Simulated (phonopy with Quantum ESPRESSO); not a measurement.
# Vibrational modes of SiTe₂

A single layer of SiTe₂ with a hexagonal cell, 3.2 Å from its lowest to its highest nuclei, with a = 3.721 Å in the plane. The arrows show how the atoms move in two of the vibrations at the zone centre; half a period later all arrows turn round. Modes computed with LDA in Quantum ESPRESSO and phonopy by finite displacements in a 1 × 1 × 1 supercell.

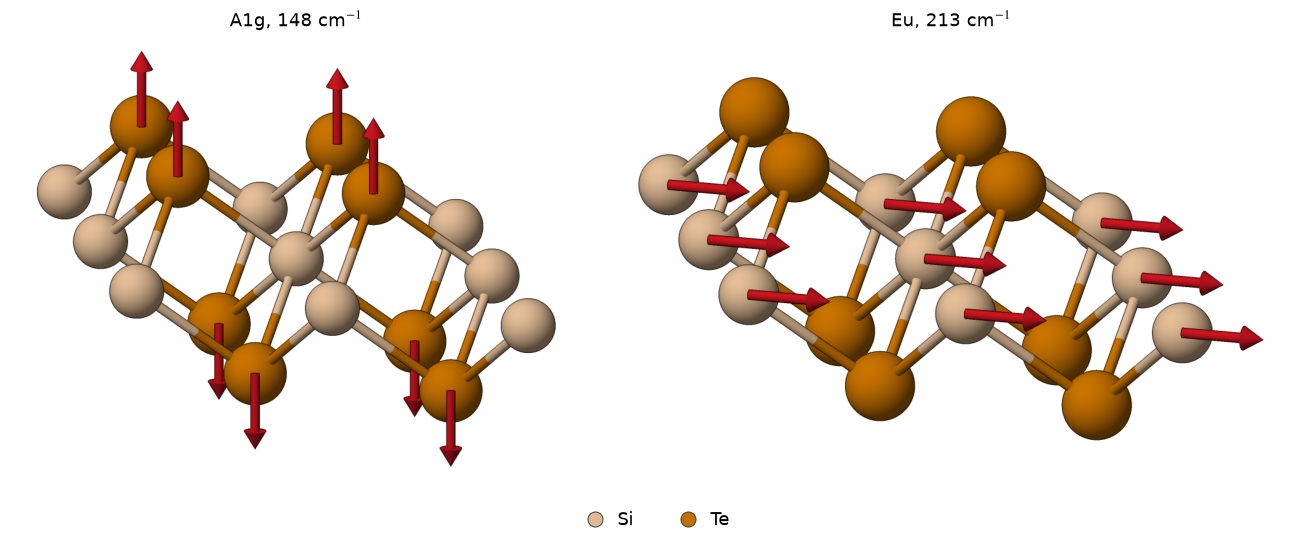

The A1g mode at 148 cm⁻¹: the Si atom stays at rest and the Te atoms move. The Eu mode at 213 cm⁻¹ is twofold, so the motion can also point elsewhere; in it Si has 90 % of the kinetic energy.

Cost of the run (Quantum ESPRESSO, forces on displaced supercells, LDA, SiTe2, 3 atoms, k-mesh 15×15×1, supercell 1×1×1): 4.3 min of wall time on 2 threads of Intel Xeon at 2.60GHz (Ice Lake), shared host.

[This study's Quantum ESPRESSO runs used version 7.5.]
